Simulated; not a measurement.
C3H8Se

```yaml
atoms:
  - { symbol: C, position_ang: [-0.6132, 0.7790, -0.2939] }
  - { symbol: C, position_ang: [0.6943, -0.0073, -0.2383] }
  - { symbol: C, position_ang: [0.5458, -1.3068, 0.5400] }
  - { symbol: Se, position_ang: [2.2054, -2.3502, 0.7143] }
  - { symbol: H, position_ang: [-1.4138, 0.1948, -0.7768] }
  - { symbol: H, position_ang: [-0.9621, 1.0473, 0.7170] }
  - { symbol: H, position_ang: [-0.4924, 1.7134, -0.8636] }
  - { symbol: H, position_ang: [1.0398, -0.2337, -1.2629] }
  - { symbol: H, position_ang: [1.4903, 0.6026, 0.2224] }
  - { symbol: H, position_ang: [-0.2262, -1.9580, 0.1001] }
  - { symbol: H, position_ang: [0.2469, -1.1112, 1.5833] }
  - { symbol: H, position_ang: [2.3316, -2.6127, -0.7289] }
```

Geometry: r2SCAN-D4/def2-SVP.

The calculation used an electronic-structure code, isolated molecule in a Gaussian basis; Kohn-Sham density functional theory, functional PBE0.

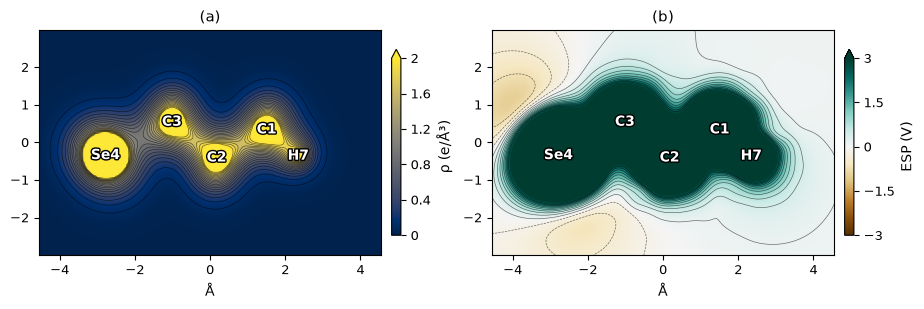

Figure 1. (a) total electron density; (b) electrostatic potential on the plane of atoms C1, C2 and C3.

Q: Read the bonding off the picture.

A: The plane passes through C, Se and H nuclei.
C–C (1.52 Å): ρ is about 1.7 e/Å³ halfway.
C–Se (1.97 Å): ρ is about 0.98 e/Å³ halfway.
C–H (1.10 Å): ρ is about 1.9 e/Å³ halfway.
Outside the dense part of the molecule the potential is most negative (−1.0 V) near Se4.

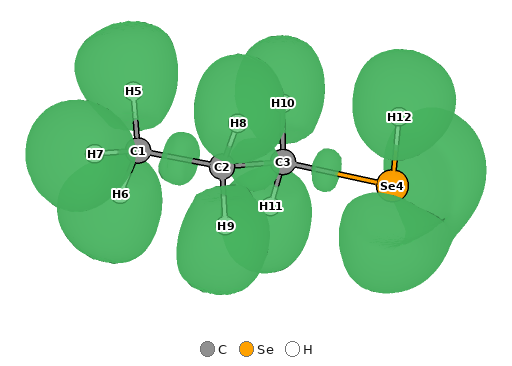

Figure 2. Isosurface of the electron localisation function at 0.8 (green), seen from one side. Only the valence region is drawn (cores and ρ < 0.01 e/Å³ removed).

Q: Where are the electrons localised?

A: The ELF exceeds this value in two regions between bonded C–C atoms (shared pairs), one region between bonded C–Se atoms (shared pairs), eight regions around hydrogen nuclei and one region wrapped around Se (its valence shell). Profiles from the grid: C–C (1.52 Å): the ELF peaks at about 0.95 between the atoms (localised, covalent bonding). C–Se (1.97 Å): the ELF peaks at about 0.90 between the atoms; a covalent bond.

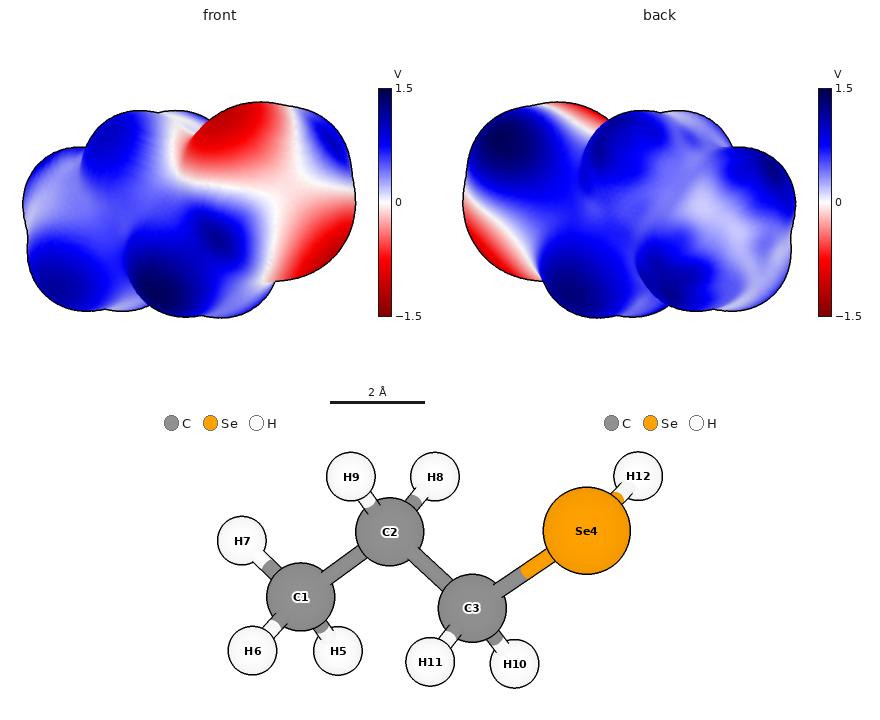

Figure 3. The electrostatic potential painted on the density surface at 0.004 e/bohr³, seen at a tilt and from behind; red is negative and blue positive. The bare structure is drawn below in the same view.

Q: Which sites attract a positive test charge, and which a negative one?

A: A positive charge is drawn to the negative regions and a negative charge to the positive ones. The most negative region (about −1.1 V, or −25 kcal/mol for a unit charge) lies over Se4, the most positive (about +1.4 V, or +32 kcal/mol for a unit charge) over H11 and H12.

Q: What dipole moment does the calculation give?

A: Its dipole moment is 1.68 D.

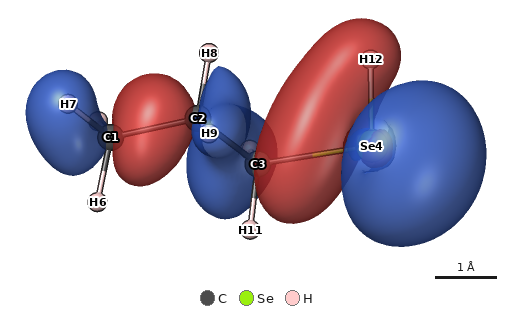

Figure 4. The HOMO−1 at ±0.08 Å⁻³ᐟ² (blue and red are the two phases), seen at a tilt.

Q: What is the character of this orbital?

A: It lies mainly on Se4 (55 %), C3 (15 %), C1 (5 %) and C2 (5 %). Its energy is −8.78 eV.

Timing: the run behind this (12 atoms in its input) took 27 s on 2 threads of AMD EPYC (Zen 3). Launch command: `dft run input.yaml --threads 2 --pin off --max-ram 4350MiB --events-out events.jsonl --progress --plain --runs-dir runs`. The host was shared, so the time is rough. The program was a development build.
